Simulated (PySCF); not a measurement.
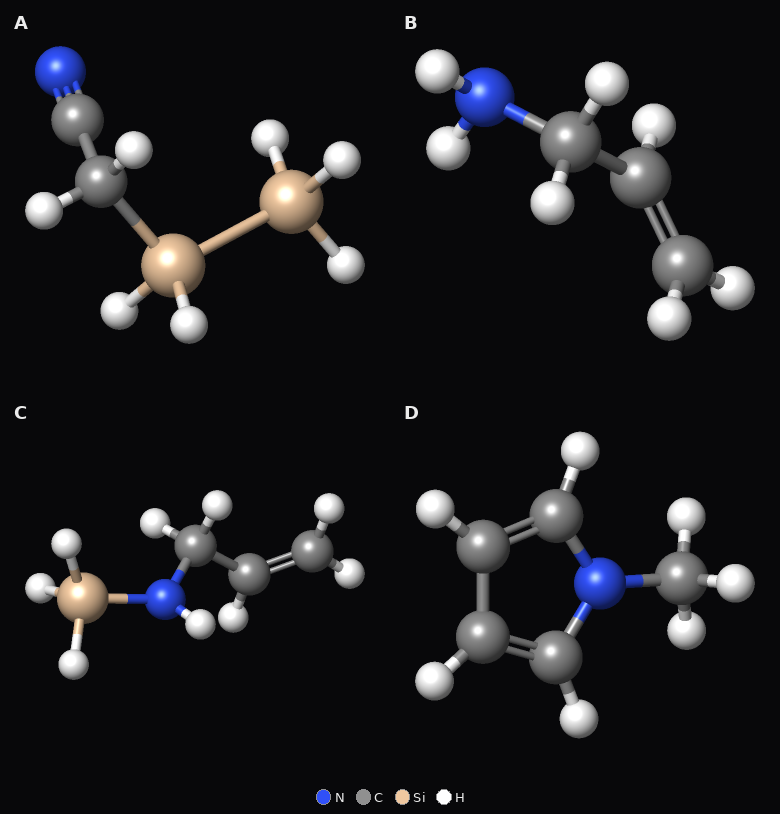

Figure drawn from computed geometries.

```xyz
12
charge 0, multiplicity 1
N    -1.4358    2.5100    0.0679
C    -1.4949    1.3792    0.2393
C    -1.5200   -0.0336    0.4219
Si   -0.1033   -0.8583   -0.5985
Si    1.9435    0.0137    0.0370
H    -2.4928   -0.4131    0.1064
H    -1.3997   -0.2522    1.4843
H    -0.2967   -2.2938   -0.3383
H    -0.4654   -0.6499   -2.0062
H     3.0220   -0.5927   -0.7477
H     2.0145    1.4630   -0.1395
H     2.2298   -0.2729    1.4474
```

### Which picture belongs to the input above?

A. The file holds C2H7NSi2, `N#CC[SiH2][SiH3]`.

Cost: 4 timed runs behind this (inputs of 11 to 14 atoms) needed 6.3 to 18 s of wall time each, on one thread (processor not recorded).
